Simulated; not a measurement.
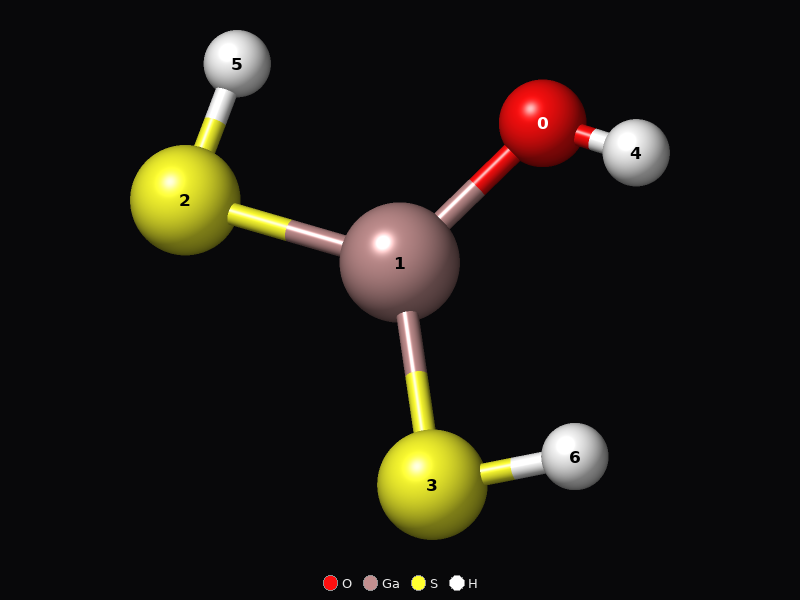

Starting geometry of the run. Atoms are numbered from 0, in the order of the input.

The calculation was set up as follows.

```yaml
crystal:
  periodic: [false, false, false]
  atoms:
    - {symbol: O, position_ang: [-1.345900, 0.632066, 0.190227]}
    - {symbol: Ga, position_ang: [0.263839, -0.126032, 0.092949]}
    - {symbol: S, position_ang: [1.250549, -0.524631, 2.000490]}
    - {symbol: S, position_ang: [1.232644, -0.644579, -1.808517]}
    - {symbol: H, position_ang: [-1.765798, 0.796435, -0.656453]}
    - {symbol: H, position_ang: [0.211963, -0.018272, 2.688661]}
    - {symbol: H, position_ang: [0.213903, -0.182887, -2.553056]}
basis:
  gaussian: {orbitals: def2-SVP}
hamiltonian: {xc: {name: r2SCAN}, dispersion: rvv10}
md: {timestep: 0.5 fs, n_steps: 30, ensemble: nvt_nose_hoover, temperature: 700, initial_velocities: maxwell_boltzmann, seed: 379}
```

It was started with:

```sh
dft run in.yaml --threads 2 --pin off --events-out ev --progress --plain --max-ram 32768MiB --backend cpu
```

Result (its end):

```
mean field -76126.57412685 eV, -2797.5999987166 hartree, gradient 6.4e-5 eV, S^2 0.000000; 1 other end points of the search recorded, 0 dependent functions left out
the calculation of the forces begins
reference -76126.57413694 eV, -2797.5999990874 hartree; 37, 37 occupied and 60, 60 virtual orbitals, 1082 factors
md step    30: t =    15.00 fs  T =   326.2 K  F+E_penalty+E_count = -76126.57412685 eV  E_kin = 0.210801 eV  conserved = -76126.36472627 eV  (30 SCF iters)
Total energy: -76126.57413694 eV, -2797.5999990874 hartree
Atom 0 at    -1.348581     0.762205     0.170813 Å, force     2.049498    -0.100281     1.478383 eV/Å
Atom 1 at     0.223110    -0.170769     0.110222 Å, force    -0.642554     0.852187    -0.442749 eV/Å
Atom 2 at     1.278923    -0.505550     1.968242 Å, force     0.448480    -0.176562     0.713761 eV/Å
Atom 3 at     1.287329    -0.622399    -1.816019 Å, force     0.583729    -0.434013     1.236892 eV/Å
Atom 4 at    -1.896727     0.462941    -0.518288 Å, force    -1.460355    -0.494463    -1.665010 eV/Å
Atom 5 at     0.471808     0.030080     2.936310 Å, force    -0.055823    -0.085218    -0.660605 eV/Å
Atom 6 at     0.303037    -0.181203    -2.561206 Å, force    -0.922976     0.438350    -0.660672 eV/Å
Dipole moment:    -0.396989    -0.040781    -0.164594 e Å
```

Self-consistency was reached.

Cost: the run behind this (7 atoms in its input) took 2.5 min on 2 threads (processor not recorded). The program was a development build.
